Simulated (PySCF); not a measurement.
# C4H7N3OSi (SMILES Cc1ncnnc1O[SiH3]): what the fields show

The calculation's input:

```
{"job": {"kind": "uv", "xc": "wB97X-D", "basis": "def2-SVPD", "nstates": 8, "ntriplets": 3}, "charge": 0, "multiplicity": 1}
C      0.508058     1.126257     1.887097
C      0.893891     0.365560     0.670119
N      2.163167     0.143761     0.408700
C      2.434310    -0.546407    -0.701976
N      1.552778    -1.017511    -1.546868
N      0.281053    -0.809686    -1.309144
C     -0.081512    -0.137615    -0.233634
O     -1.366551     0.055294    -0.019779
Si    -2.543180    -0.512533    -1.047587
H     -0.060782     2.010646     1.603121
H     -0.134997     0.511721     2.515724
H      1.399680     1.415943     2.434907
H      3.475901    -0.731588    -0.920149
H     -3.679564     0.002937    -0.293458
H     -2.476391    -1.966905    -1.099624
H     -2.373462     0.099071    -2.358859
```

Run with:

```sh
OMP_NUM_THREADS=1 python probes_run.py task.json out
```

Geometry: GFN2-xTB.

Theory: wB97X-D/def2-SVPD, SCF density, gas phase in PySCF 2.14.0.

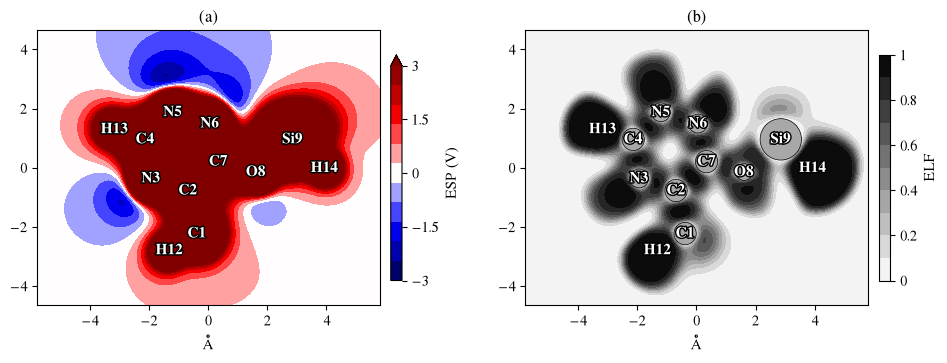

Figure 1. (a) electrostatic potential; (b) ELF on the plane of atoms N3, C4 and N5. Grey discs cover the atomic cores in the ELF map.

**Read the bonding off the picture.**

- Atoms in the plane: C, N, O, Si and H.
- C–N (1.31 Å): the ELF peaks at about 0.90 between the atoms, as expected for localised, covalent bonding.
- N–N (1.31 Å): the ELF peaks at about 0.90 between the atoms (a covalent bond).
- C–O (1.32 Å): the ELF peaks at about 0.90 between the atoms, as expected for a polar covalent bond.
- C–C (1.42 Å): the ELF peaks at about 0.95 between the atoms: a covalent bond.
- Si–O (1.66 Å): the ELF peaks at about 0.90 between the atoms; a shared but strongly polarised pair.
- The ELF also peaks beside N3, O8, N6 and N5, away from the bonds: lone-pair regions.
- In this plane, outside the dense part of the molecule, the potential is most negative (−2.5 V) near N5.

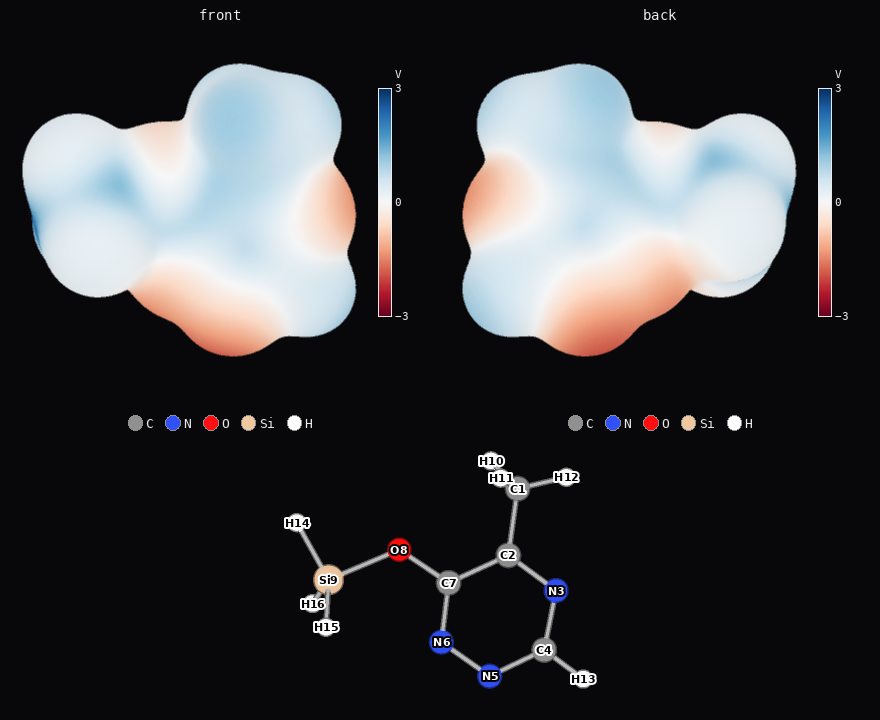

Figure 2. The molecular electrostatic potential painted on the density surface at 0.002 e/bohr³, seen from the front and from behind; the colour scale runs from red (negative) to blue (positive). The bare structure is drawn below in the same view.

**Describe the electrostatic potential map.**

The most negative region (about −1.8 V) lies over N5, the most positive (about +2.0 V) over Si9. N5 is a likely acceptor of a hydrogen bond.

**What dipole moment does the calculation give?**

Its dipole moment is 2.49 D.

Cost: the TDDFT wB97X-D/def2-SVPD run behind this (16 atoms in its input) took 3.4 min of wall time on one thread of AMD EPYC, with a peak memory of 1.1 GiB. The host was shared with other jobs, which can slow a run.
